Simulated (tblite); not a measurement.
**C3H6AlBr (SMILES C=[C](C)[AlH][Br]): GFN1-xTB**

What is the vertical ionisation energy of C3H6AlBr at GFN1-xTB? The job is set up through a Python script.

Program for the calculation: tblite 0.8.0.

18 further runs of the same task are left out: 18 set aside as unsound or not needed.

## Step 1: The system as given

C3H6AlBr: 11 atoms, total charge 0, spin state singlet. SMILES: `C=[C](C)[AlH][Br]`. Geometry: a GFN2-xTB relaxation, a rough one for these elements and not checked as a minimum. This is one conformer, not always the lowest.

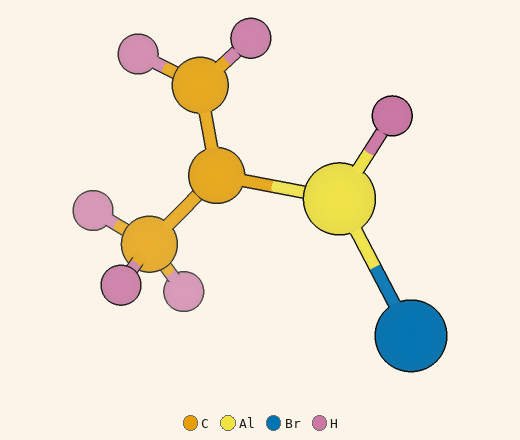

The structure, seen from a chosen angle (carbon amber, aluminium yellow, bromine blue, hydrogen pink).

## Step 2: Energy and forces at GFN1-xTB

Contents of start.xyz:

```xyz
11

C      0.226300     0.383160     1.435620
C     -0.078260     0.093640     0.168920
C     -1.354470     0.548600    -0.481310
Al     1.390870    -0.961620    -0.631400
Br     1.542570    -1.659320    -2.768970
H      1.158420     0.024460     1.864120
H     -0.404900     0.963740     2.094760
H     -1.146140     1.008220    -1.448330
H     -2.001460    -0.310550    -0.665110
H     -1.889360     1.261990     0.144890
H      2.556450    -1.352320     0.286810
```

Contents of xtb_job.py:

```python
import json
import numpy as np
from tblite.interface import Calculator
from tblite.interface import symbols_to_numbers

symbols = list(map(str, np.loadtxt("start.xyz", skiprows=2, usecols=0, dtype=str, ndmin=1)))
numbers = np.array(symbols_to_numbers(symbols))
positions = np.loadtxt("start.xyz", skiprows=2, usecols=(1, 2, 3), ndmin=2) / 0.529177210903

calculator = Calculator("GFN1-xTB", numbers, positions, charge=0, uhf=0)
calculator.set("verbosity", 0)
calculator.set("accuracy", 0.1)
calculator.add("spin-polarization", 1.0)
sp = calculator.singlepoint()

print(f"E(total): {sp.get('energy') * 627.5095:.8f} kcal/mol")
eps = np.atleast_2d(sp.get("orbital-energies")) * 27.211386
occ = np.atleast_2d(sp.get("orbital-occupations"))
filled = occ.sum(axis=0) if eps.shape[0] == 1 else occ[0]
homo = np.nonzero(filled > 0.5)[0].max()
print("  MO   occupation   energy/eV")
for i in range(max(0, homo - 4), min(eps.shape[1], homo + 5)):
    print(f"{i + 1:4d} {filled[i]:10.4f} {eps[0, i]:12.4f}")
mu = sp.get("dipole") * 2.541746
print(f"Dipole moment: {np.linalg.norm(mu):.4f} D, components " + " ".join(f"{c:.4f}" for c in mu))
q = sp.get("charges")
g = sp.get("gradient")
print("atom     charge      dE/dx        dE/dy        dE/dz   (Eh/bohr)")
for i, s in enumerate(symbols):
    print(f"{s:<2}{i + 1:<3} {q[i]:9.4f} {g[i, 0]:12.7f} {g[i, 1]:12.7f} {g[i, 2]:12.7f}")
print(f"gradient norm {np.linalg.norm(g):.6f} Eh/bohr")
out = {k: np.asarray(sp.get(k)).tolist() for k in ("energy", "gradient", "charges", "dipole", "orbital-energies", "orbital-occupations")}
out.update(symbols=symbols, positions=(positions * 0.529177210903).tolist())
json.dump(out, open("results.json", "w"))
```

Started as:

```console
$ python xtb_job.py
```

The program printed:

```text
E(total): -9268.03534794 kcal/mol
  MO   occupation   energy/eV
  10     1.0000     -12.4445
  11     1.0000     -12.2756
  12     1.0000     -12.0604
  13     1.0000     -11.8331
  14     1.0000     -11.3261
  15     0.0000      -6.6248
  16     0.0000      -6.2074
  17     0.0000      -3.8071
  18     0.0000      -3.7209
Dipole moment: 2.7098 D, components -1.2294 1.2625 2.0586
atom     charge      dE/dx        dE/dy        dE/dz   (Eh/bohr)
C 1     -0.0658    0.0038088   -0.0007997    0.0035825
C 2     -0.0931   -0.0083111    0.0046441    0.0016970
C 3     -0.0695   -0.0014824    0.0006034   -0.0017096
Al4      0.2703    0.0036286   -0.0051901   -0.0146387
Br5     -0.0987    0.0004946    0.0044866    0.0170731
H 6      0.0376   -0.0014093   -0.0005527   -0.0033669
H 7      0.0297    0.0022319   -0.0021290   -0.0028076
H 8      0.0375   -0.0002126   -0.0016633    0.0020044
H 9      0.0399    0.0016832    0.0015841    0.0002525
H 10     0.0337    0.0017534   -0.0016467   -0.0008799
H 11    -0.1216   -0.0021851    0.0006633   -0.0012068
gradient norm 0.027381 Eh/bohr
```

Wall time 0.39 s (1 thread of Intel Xeon at 2.50GHz (Skylake/Cascade Lake), shared host).

## Step 3: The doublet cation at the same level

Contents of input.xyz:

```xyz
11

C      0.226300     0.383160     1.435620
C     -0.078260     0.093640     0.168920
C     -1.354470     0.548600    -0.481310
Al     1.390870    -0.961620    -0.631400
Br     1.542570    -1.659320    -2.768970
H      1.158420     0.024460     1.864120
H     -0.404900     0.963740     2.094760
H     -1.146140     1.008220    -1.448330
H     -2.001460    -0.310550    -0.665110
H     -1.889360     1.261990     0.144890
H      2.556450    -1.352320     0.286810
```

Contents of calc.py:

```python
import json
import numpy as np
from tblite.interface import Calculator
from tblite.interface import symbols_to_numbers

symbols = list(map(str, np.loadtxt("input.xyz", skiprows=2, usecols=0, dtype=str, ndmin=1)))
numbers = np.array(symbols_to_numbers(symbols))
positions = np.loadtxt("input.xyz", skiprows=2, usecols=(1, 2, 3), ndmin=2) / 0.5291772

tb = Calculator("GFN1-xTB", numbers, positions, charge=1, uhf=1)
tb.set("verbosity", 0)
tb.set("accuracy", 0.1)
tb.add("spin-polarization", 1.0)
wfn = tb.singlepoint()

print(f"Total energy: {wfn.get('energy') * 2625.4996:.8f} kJ/mol")
eps = np.atleast_2d(wfn.get("orbital-energies")) * 27.211386
occ = np.atleast_2d(wfn.get("orbital-occupations"))
filled = occ.sum(axis=0) if eps.shape[0] == 1 else occ[0]
homo = np.nonzero(filled > 0.5)[0].max()
print("  MO   occupation   energy/eV")
for i in range(max(0, homo - 4), min(eps.shape[1], homo + 5)):
    print(f"{i + 1:4d} {filled[i]:10.4f} {eps[0, i]:12.4f}")
mu = wfn.get("dipole") * 2.541746
print(f"|mu|: {np.linalg.norm(mu):.4f} D, components " + " ".join(f"{c:.4f}" for c in mu))
q = wfn.get("charges")
g = wfn.get("gradient")
print("atom     charge      dE/dx        dE/dy        dE/dz   (Eh/bohr)")
for i, s in enumerate(symbols):
    print(f"{s:<2}{i + 1:<3} {q[i]:9.4f} {g[i, 0]:12.7f} {g[i, 1]:12.7f} {g[i, 2]:12.7f}")
print(f"gradient norm {np.linalg.norm(g):.6f} Eh/bohr")
out = {k: np.asarray(wfn.get(k)).tolist() for k in ("energy", "gradient", "charges", "dipole", "orbital-energies", "orbital-occupations")}
out.update(symbols=symbols, positions=(positions * 0.529177210903).tolist())
json.dump(out, open("results.json", "w"))
```

Started as:

```console
$ python calc.py
```

The program printed:

```text
Total energy: -37415.08317668 kJ/mol
  MO   occupation   energy/eV
  10     1.0000     -18.1227
  11     1.0000     -17.9070
  12     1.0000     -17.7315
  13     1.0000     -17.7040
  14     1.0000     -17.2615
  15     0.0000     -12.6321
  16     0.0000     -12.0077
  17     0.0000      -9.5054
  18     0.0000      -8.7877
|mu|: 2.1571 D, components 1.6838 -0.5656 1.2240
atom     charge      dE/dx        dE/dy        dE/dz   (Eh/bohr)
C 1     -0.0227   -0.0109043    0.0128161    0.0184088
C 2      0.0292    0.0255618   -0.0270050   -0.0328615
C 3     -0.0574   -0.0118059    0.0140366    0.0132797
Al4      0.4906   -0.0157110    0.0082902   -0.0030180
Br5      0.0357    0.0043887    0.0002905    0.0096600
H 6      0.0941   -0.0002820   -0.0019160   -0.0064309
H 7      0.1244    0.0023704   -0.0014659    0.0005965
H 8      0.0886    0.0011543   -0.0031782    0.0025028
H 9      0.0909    0.0028564    0.0013878    0.0002951
H 10     0.1115   -0.0035275   -0.0001787   -0.0027164
H 11     0.0151    0.0058989   -0.0030774    0.0002841
gradient norm 0.064653 Eh/bohr
```

It took 0.46 s on 1 thread of Intel Xeon at 2.50GHz (Skylake/Cascade Lake), shared host.

## Step 4: Results

At GFN1-xTB:

```
                                             quantity         value
                       singlet C3H6AlBr: total energy  -14.76955 Eh
                      singlet C3H6AlBr: dipole moment        2.71 D
                        singlet C3H6AlBr: HOMO energy     -11.33 eV
                        singlet C3H6AlBr: LUMO energy      -6.62 eV
                      singlet C3H6AlBr: HOMO–LUMO gap       4.70 eV
           singlet C3H6AlBr: largest force on an atom    0.908 eV/Å
                         doublet cation: total energy  -14.25065 Eh
doublet cation: HOMO energy (as the program lists it)     -17.26 eV
doublet cation: LUMO energy (as the program lists it)     -12.63 eV
             doublet cation: largest force on an atom    2.552 eV/Å
   vertical ionisation energy (to the doublet cation)     14.120 eV
```

What this shows: The vertical ionisation energy comes to 14.12 eV (326 kcal/mol). The largest force (singlet C3H6AlBr) is 0.91 eV/Å: the shape isn't a stationary point for this species at this level. No empirical shift is applied, and without it xTB methods put this difference several eV too high.
